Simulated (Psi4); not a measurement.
**Single-point calculation, with input and output: C₂H₃Sn**

The run: single-point calculation of C₂H₃Sn, multiplicity 2. Method and program: SCS(N)-MP2/def2-SVPD, UHF, core potentials def2 (Psi4 1.11).

The geometry comes from this level: PBE0-D4/def2-TZVP.

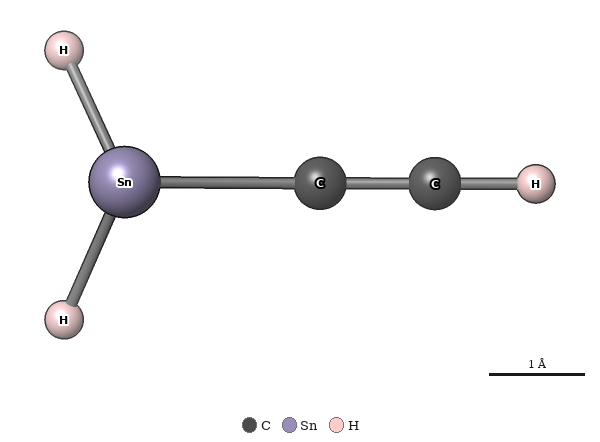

*The input geometry (ball-and-stick view, seen on its broad side). Sticks mark near contacts.*

**Input file (job.inp)**
```
memory 1600 MB

molecule {
  0 2
  C     -0.393100    -1.830000    -0.172100
  C     -0.048400    -0.680100    -0.027600
  Sn     0.721100     1.225200     0.300000
  H     -0.716000    -2.837100    -0.307900
  H      0.813900     2.019800    -1.216100
  H     -0.335600     2.038000     1.377700
  units angstrom
  no_reorient
  no_com
}

set globals {
  reference uhf
  num_frozen_docc 6
  soscf true
}

energy('scs(n)-mp2/def2-SVPD')
```

Run on 1 thread of Intel Xeon (Granite Rapids), 192 GiB of memory available, shared host.

Launch command:
```bash
psi4 -i job.inp -o job.out -n 1
```

**Output**
```
Psi4 1.11 release

   => Loading Basis Set <=

    Name: DEF2-SVPD
    Role: ORBITAL
    Keyword: BASIS

    !!!  WARNING: ECP capability is in beta. Please check occupations closely.  !!!

         ---------------------------------------------------------
                                   SCF
                              UHF Reference
                        1 Threads,   1525 MiB Core
         ---------------------------------------------------------

  ==> Geometry <==

    Molecular point group: c1
    Full point group: C1

    Geometry (in Angstrom), charge = 0, multiplicity = 2:

       Center              X                  Y                   Z               Mass
    ------------   -----------------  -----------------  -----------------  -----------------
         C           -0.393100000000    -1.830000000000    -0.172100000000    12.000000000000
         C           -0.048400000000    -0.680100000000    -0.027600000000    12.000000000000
         SN           0.721100000000     1.225200000000     0.300000000000   119.902201630000
         H           -0.716000000000    -2.837100000000    -0.307900000000     1.007825032230
         H            0.813900000000     2.019800000000    -1.216100000000     1.007825032230
         H           -0.335600000000     2.038000000000     1.377700000000     1.007825032230

  Running in c1 symmetry.

  Rotational constants: A =      1.56932  B =      0.05341  C =      0.05297 [cm^-1]
  Rotational constants: A =  47046.93734  B =   1601.21572  C =   1587.90330 [MHz]
  Nuclear repulsion =   95.194076420151418

  Charge       = 0
  Multiplicity = 2
  Electrons    = 37
  Nalpha       = 19
  Nbeta        = 18

  ==> Algorithm <==

  SCF Algorithm Type is PK.
  DIIS enabled.
  MOM disabled.
  Fractional occupation disabled.
  Guess Type is SAD.
  Energy threshold   = 1.00e-08
  Density threshold  = 1.00e-08
  Integral threshold = 1.00e-12

  ==> Primary Basis <==

  Basis Set: DEF2-SVPD
    Blend: DEF2-SVPD
    Number of shells: 40
    Number of basis functions: 96
    Number of Cartesian functions: 103
    Spherical Harmonics?: true
    Max angular momentum: 2

  Core potential: DEF2-SVPD
    Number of shells: 4
    Number of ECP primitives: 18
    Number of ECP core electrons: 28
    Max angular momentum: 3

  ==> Integral Setup <==

  Using in-core PK algorithm.
   Calculation information:
      Number of atoms:                   6
      Number of AO shells:              40
      Number of primitives:             71
      Number of atomic orbitals:       103
      Number of basis functions:        96

      Integral cutoff                 1.00e-12
      Number of threads:                 1

  Performing in-core PK
  Using 21682992 doubles for integral storage.
  We computed 321627 shell quartets total.
  Whereas there are 336610 unique shell quartets.

  ==> DiskJK: Disk-Based J/K Matrices <==

    J tasked:                  Yes
    K tasked:                  Yes
    wK tasked:                  No
    Memory [MiB]:             1144
    Schwarz Cutoff:          1E-12

  Minimum eigenvalue in the overlap matrix is 4.4001114081E-05.
  Reciprocal condition number of the overlap matrix is 6.4848806882E-06.
    Using symmetric orthogonalization.

  ==> Pre-Iterations <==

  SCF Guess: Superposition of Atomic Densities via on-the-fly atomic UHF (no occupation information).

   -------------------------
    Irrep   Nso     Nmo
   -------------------------
     A         96      96
   -------------------------
    Total      96      96
   -------------------------

  ==> Iterations <==

                        Total Energy        Delta E     RMS |[F,P]|

   @UHF iter SAD:  -288.70227027867151   -2.88702e+02   0.00000e+00
   @UHF iter   1:  -290.53739414516048   -1.83512e+00   4.73895e-03 ADIIS/DIIS
   @UHF iter   2:  -290.61333544799709   -7.59413e-02   3.22161e-03 ADIIS/DIIS
   @UHF iter   3:  -290.66154832989167   -4.82129e-02   5.35587e-04 SOSCF, nmicro=5
   @UHF iter   4:  -290.66371397949467   -2.16565e-03   5.82552e-05 SOSCF, nmicro=5
   @UHF iter   5:  -290.66390323269707   -1.89253e-04   5.76019e-05 SOSCF, nmicro=5
   @UHF iter   6:  -290.66393305629555   -2.98236e-05   8.72514e-06 SOSCF, nmicro=5
   @UHF iter   7:  -290.66393474130700   -1.68501e-06   4.37479e-06 SOSCF, nmicro=5
   @UHF iter   8:  -290.66393510193103   -3.60624e-07   2.23477e-06 SOSCF, nmicro=5
   @UHF iter   9:  -290.66393521251655   -1.10586e-07   1.31524e-06 SOSCF, nmicro=5
   @UHF iter  10:  -290.66393524655740   -3.40409e-08   6.92355e-07 SOSCF, nmicro=5
   @UHF iter  11:  -290.66393525719064   -1.06332e-08   4.05392e-07 SOSCF, nmicro=5
   @UHF iter  12:  -290.66393526051058   -3.31994e-09   2.17080e-07 SOSCF, nmicro=5
   @UHF iter  13:  -290.66393526155423   -1.04365e-09   1.26029e-07 SOSCF, nmicro=5
   @UHF iter  14:  -290.66393526188205   -3.27816e-10   6.82070e-08 SOSCF, nmicro=5
   @UHF iter  15:  -290.66393526198578   -1.03739e-10   3.93104e-08 SOSCF, nmicro=5
   @UHF iter  16:  -290.66393526201864   -3.28555e-11   2.15080e-08 SOSCF, nmicro=5
   @UHF iter  17:  -290.66393526202893   -1.02887e-11   1.23038e-08 SOSCF, nmicro=5
   @UHF iter  18:  -290.66393526203245   -3.52429e-12   6.83554e-09 SOSCF, nmicro=conv
  Energy and wave function converged.

  ==> Post-Iterations <==

   @Spin Contamination Metric:   3.832451946E-02
   @S^2 Expected:                7.500000000E-01
   @S^2 Observed:                7.883245195E-01
   @S   Expected:                5.000000000E-01
   @S   Observed:                5.000000000E-01

    Orbital Energies [Eh]
    ---------------------

    Alpha Occupied:

       1A    -11.246403     2A    -11.226215     3A     -5.880386
       4A     -4.071979     5A     -4.067326     6A     -4.065427
       7A     -1.339340     8A     -1.335716     9A     -1.335152
      10A     -1.330701    11A     -1.330385    12A     -1.009621
      13A     -0.741925    14A     -0.686159    15A     -0.505295
      16A     -0.468747    17A     -0.418879    18A     -0.400752
      19A     -0.320194

    Alpha Virtual:

      20A      0.065141    21A      0.089037    22A      0.101002
      23A      0.115270    24A      0.121196    25A      0.142020
      26A      0.143727    27A      0.184918    28A      0.189677
      29A      0.194540    30A      0.196094    31A      0.222901
      32A      0.224036    33A      0.256116    34A      0.284028
      35A      0.311053    36A      0.336826    37A      0.341375
      38A      0.347693    39A      0.353308    40A      0.375255
      41A      0.385320    42A      0.386719    43A      0.408515
      44A      0.437075    45A      0.455917    46A      0.466141
      47A      0.473077    48A      0.476723    49A      0.498067
      50A      0.561898    51A      0.571386    52A      0.585319
      53A      0.599891    54A      0.649763    55A      0.673996
      56A      0.725490    57A      0.729849    58A      0.750150
      59A      0.775406    60A      0.806164    61A      0.821311
      62A      0.924227    63A      0.960029    64A      0.977799
      65A      1.099430    66A      1.127033    67A      1.178742
      68A      1.253974    69A      1.306512    70A      1.326267
      71A      1.331269    72A      1.444552    73A      1.726242
      74A      1.772092    75A      1.773016    76A      1.899762
      77A      1.953699    78A      1.971766    79A      1.985401
      80A      2.006757    81A      2.022477    82A      2.099184
      83A      2.154231    84A      2.154276    85A      2.266362
      86A      2.335782    87A      2.336307    88A      2.527195
      89A      3.074749    90A      3.076734    91A      3.114135
      92A      4.094801    93A     15.492767    94A     16.202862
      95A     16.794388    96A     52.913892

    Beta Occupied:

       1A    -11.238949     2A    -11.232010     3A     -5.875130
       4A     -4.066531     5A     -4.065040     6A     -4.062157
       7A     -1.336203     8A     -1.332665     9A     -1.328687
      10A     -1.326661    11A     -1.326544    12A     -1.004009
      13A     -0.731772    14A     -0.657088    15A     -0.497538
      16A     -0.454536    17A     -0.404506    18A     -0.395367

    Beta Virtual:

      19A      0.010477    20A      0.070869    21A      0.099705
      22A      0.118988    23A      0.122702    24A      0.134352
      25A      0.153090    26A      0.157448    27A      0.186028
      28A      0.186065    29A      0.194691    30A      0.196920
      31A      0.234319    32A      0.242393    33A      0.272074
      34A      0.294567    35A      0.314003    36A      0.345314
      37A      0.346295    38A      0.357996    39A      0.359230
      40A      0.380468    41A      0.394852    42A      0.395633
      43A      0.422439    44A      0.446050    45A      0.461097
      46A      0.475570    47A      0.480009    48A      0.480971
      49A      0.513008    50A      0.566530    51A      0.571665
      52A      0.584458    53A      0.603266    54A      0.665005
      55A      0.688517    56A      0.734368    57A      0.741997
      58A      0.771657    59A      0.791963    60A      0.817761
      61A      0.826794    62A      0.930374    63A      0.975852
      64A      0.984161    65A      1.108620    66A      1.138905
      67A      1.177230    68A      1.258937    69A      1.308048
      70A      1.324210    71A      1.332425    72A      1.445959
      73A      1.729580    74A      1.774405    75A      1.777613
      76A      1.906793    77A      1.960086    78A      1.976491
      79A      1.990907    80A      2.013628    81A      2.027771
      82A      2.106099    83A      2.152040    84A      2.152440
      85A      2.273482    86A      2.335682    87A      2.336086
      88A      2.528765    89A      3.078005    90A      3.078749
      91A      3.112305    92A      4.098010    93A     15.506894
      94A     16.205633    95A     16.797493    96A     52.915846

    Final Occupation by Irrep:
              A
    DOCC [    18 ]
    SOCC [     1 ]
    NA   [    19 ]
    NB   [    18 ]

  @UHF Final Energy:  -290.66393526203245

   => Energetics <=

    Nuclear Repulsion Energy =             95.1940764201514185
    One-Electron Energy =                -668.6000263247425437
    Two-Electron Energy =                 282.7420146425586722
    Total Energy =                       -290.6639352620324530

  UHF NO Occupations:
  HONO-2 :   17  A 1.9957285
  HONO-1 :   18  A 1.9872811
  HONO-0 :   19  A 1.0000000
  LUNO+0 :   20  A 0.0127189
  LUNO+1 :   21  A 0.0042715
  LUNO+2 :   22  A 0.0010357
  LUNO+3 :   23  A 0.0005268

Computation Completed

Properties will be evaluated at   0.000000,   0.000000,   0.000000 [a0]

Properties computed using the SCF density matrix

 Multipole Moments:

 ------------------------------------------------------------------------------------
     Multipole            Electronic (a.u.)      Nuclear  (a.u.)        Total (a.u.)
 ------------------------------------------------------------------------------------

 L = 1.  Multiply by 2.5417464519 to convert [e a0] to [Debye]
 Dipole X            :        -24.3633275           24.5239208            0.1605933
 Dipole Y            :        -24.7937325           24.7828133           -0.0109192
 Dipole Z            :         -9.8601545            9.9314557            0.0713011
 Magnitude           :                                                    0.1760491

 ------------------------------------------------------------------------------------

	total time  =         18 seconds =       0.30 minutes
 MINTS: Wrapper to libmints.

   Calculation information:
      Number of threads:                 1
      Number of atoms:                   6
      Number of AO shells:              40
      Number of SO shells:              40
      Number of primitives:             71
      Number of atomic orbitals:       103
      Number of basis functions:        96

      Number of irreps:                  1
      Integral cutoff                 1.00e-12
      Number of functions per irrep: [  96 ]

 OEINTS: Overlap, kinetic, potential, dipole, and quadrupole integrals
         stored in file 35.

      Computing two-electron integrals...done
      Computed 10212508 non-zero two-electron integrals.
        Stored in file 33.

  Module OCC Options:
  ----------------------------------------------------------------------------
  ACTIVE                        => (empty)
  BASIS_RELATIVISTIC            => (empty)
  BENCH                         => (empty)
  CACHELEVEL                    => (empty)
  CCL_ENERGY                    => (empty)
  CC_MAXITER                    => (empty)
  CC_TYPE                       => (empty)
  CEPA_OS_SCALE                 => (empty)
  CEPA_SOS_SCALE                => (empty)
  CEPA_SS_SCALE                 => (empty)
  CEPA_TYPE                     => (empty)
  CI_TYPE                       => (empty)
  CUBEPROP_BASIS_FUNCTIONS      => (empty)
  CUBEPROP_FILEPATH             => (empty)
  CUBEPROP_ISOCONTOUR_THRESHOLD => (empty)
  CUBEPROP_ORBITALS             => (empty)
  CUBEPROP_TASKS                => (empty)
  CUBIC_BASIS_TOLERANCE         => (empty)
  CUBIC_BLOCK_MAX_POINTS        => (empty)
  CUBIC_GRID_OVERAGE            => (empty)
  CUBIC_GRID_SPACING            => (empty)
  CUTOFF                        => (empty)
  DDX                           => (empty)
  DEBUG                         => (empty)
  DERTYPE                       => (empty)
  DF_BASIS_CC                   => (empty)
  DIE_IF_NOT_CONVERGED          => (empty)
  DIIS_MAX_VECS                 => (empty)
  DIIS_MIN_VECS                 => (empty)
  DKH_ORDER                     => (empty)
  DOCC                          => (empty)
  DO_DIIS                       => (empty)
  DO_LEVEL_SHIFT                => (empty)
  DO_SCS                        => (empty)
  DO_SOS                        => (empty)
  E3_SCALE                      => (empty)
  EA_POLES                      => (empty)
  EKT_EA                        => (empty)
  EKT_IP                        => (empty)
  EP_EA_POLES                   => (empty)
  EP_IP_POLES                   => (empty)
  EP_MAXITER                    => (empty)
  EXTERNAL_POTENTIAL_SYMMETRY   => (empty)
  E_CONVERGENCE                 => 1e-06           !
  FREEZE_CORE                   => (empty)
  FREEZE_CORE_POLICY            => (empty)
  FROZEN_DOCC                   => (empty)
  FROZEN_UOCC                   => (empty)
  INTEGRAL_PACKAGE              => (empty)
  IP_POLES                      => (empty)
  LEVEL_SHIFT                   => (empty)
  LITERAL_CFOUR                 => (empty)
  LS_THC_BASIS_TOLERANCE        => (empty)
  LS_THC_DF                     => (empty)
  LS_THC_PRUNING_SCHEME         => (empty)
  LS_THC_RADIAL_POINTS          => (empty)
  LS_THC_SPHERICAL_POINTS       => (empty)
  LS_THC_S_EPSILON              => (empty)
  LS_THC_WEIGHTS_TOLERANCE      => (empty)
  MAT_NUM_COLUMN_PRINT          => (empty)
  MAX_MOGRAD_CONVERGENCE        => (empty)
  MAX_RADIAL_MOMENT             => (empty)
  MBIS_D_CONVERGENCE            => (empty)
  MBIS_MAXITER                  => (empty)
  MBIS_PRUNING_SCHEME           => (empty)
  MBIS_RADIAL_POINTS            => (empty)
  MBIS_SPHERICAL_POINTS         => (empty)
  MOGRAD_DAMPING                => (empty)
  MOLDEN_WITH_VIRTUAL           => (empty)
  MO_MAXITER                    => (empty)
  MO_READ                       => (empty)
  MO_STEP_MAX                   => (empty)
  MO_WRITE                      => (empty)
  MP2_OS_SCALE                  => (empty)
  MP2_SOS_SCALE                 => (empty)
  MP2_SOS_SCALE2                => (empty)
  MP2_SS_SCALE                  => (empty)
  MP2_TYPE                      => (empty)
  MP_TYPE                       => (empty)
  NAT_ORBS                      => (empty)
  NUM_FROZEN_DOCC               => 6               !
  NUM_FROZEN_UOCC               => (empty)
  NUM_GPUS                      => (empty)
  OCC_ORBS_PRINT                => (empty)
  OEPROP                        => (empty)
  OPT_METHOD                    => (empty)
  ORBITAL_OPTIMIZER_PACKAGE     => (empty)
  ORB_OPT                       => FALSE           !
  ORB_RESP_SOLVER               => (empty)
  ORTH_TYPE                     => (empty)
  OS_SCALE                      => (empty)
  PARENT_SYMMETRY               => (empty)
  PCG_BETA_TYPE                 => (empty)
  PCG_CONVERGENCE               => (empty)
  PCG_MAXITER                   => (empty)
  PCM                           => (empty)
  PE                            => (empty)
  PRINT                         => (empty)
  PRINT_NOONS                   => (empty)
  PROPERTIES                    => (empty)
  PROPERTIES_ORIGIN             => (empty)
  PUREAM                        => (empty)
  QC_MODULE                     => (empty)
  RAS1                          => (empty)
  RAS2                          => (empty)
  RAS3                          => (empty)
  RAS4                          => (empty)
  RELATIVISTIC                  => (empty)
  RELAXED                       => (empty)
  REMP_A                        => (empty)
  RESTRICTED_DOCC               => (empty)
  RESTRICTED_UOCC               => (empty)
  RMS_MOGRAD_CONVERGENCE        => (empty)
  R_CONVERGENCE                 => (empty)
  SCF_TYPE                      => (empty)
  SCREENING                     => (empty)
  SCS_TYPE                      => (empty)
  SOCC                          => (empty)
  SOS_TYPE                      => (empty)
  SPIN_SCALE_TYPE               => SCSN            !
  SS_SCALE                      => (empty)
  SYMMETRIZE                    => (empty)
  TPDM_ABCD_TYPE                => (empty)
  WFN                           => (empty)
  WFN_TYPE                      => OMP2            !
  WRITER_FILE_LABEL             => (empty)
  ZORA_BASIS_TOLERANCE          => (empty)
  ZORA_NR_DEBUG                 => (empty)
  ZORA_PRUNING_SCHEME           => (empty)
  ZORA_RADIAL_POINTS            => (empty)
  ZORA_SPHERICAL_POINTS         => (empty)

 ==============================================================================
 ==============================================================================
 ==============================================================================

                             MP2

 ==============================================================================
 ==============================================================================
 ==============================================================================

	MO spaces per irreps...

	IRREP   FC   AOCC  BOCC  AVIR    BVIR  FV
	==========================================
	   A     6    13    12    77     78     0
	==========================================

	Computing MP2 energy using SCF MOs (Canonical MP2)...
	==============================================================================
	Nuclear Repulsion Energy (a.u.)    :    95.19407642015142
	SCF Energy (a.u.)                  :  -290.66393526203245
	REF Energy (a.u.)                  :  -290.66393526203245
	Alpha-Alpha Contribution (a.u.)    :    -0.04768355331706
	Alpha-Beta Contribution (a.u.)     :    -0.27412135641690
	Beta-Beta Contribution (a.u.)      :    -0.04164405547162
	Scaled_SS Correlation Energy (a.u.):    -0.02977586959622
	Scaled_OS Correlation Energy (a.u.):    -0.32894562770028
	SCS-MP2 Total Energy (a.u.)        :  -291.02265675932898
	SOS-MP2 Total Energy (a.u.)        :  -290.99288088973276
	SCSN-MP2 Total Energy (a.u.)       :  -290.82115185350051
	SCS-MP2-VDW Total Energy (a.u.)    :  -291.05947440264038
	SOS-PI-MP2 Total Energy (a.u.)     :  -291.04770516101610
	MP2 Correlation Energy (a.u.)      :    -0.36344896520558
	MP2 Total Energy (a.u.)            :  -291.02738422723803
	==============================================================================

	total time  =          3 seconds =       0.05 minutes

    Psi4 run time: 0:00:20.18
```

**Key numbers**

- outcome: converged
- total energy: −290.821152 hartree
- SCF energy: −290.663935 hartree
- MP2 energy: −291.027384 hartree
- correlation energy: −0.157217 hartree
- basis functions: 96
- ⟨S²⟩: 0.788
- wall time: 21 s
- peak memory: 0.7 GiB

**Notes**

Settings noted for this run: soscf set to true.
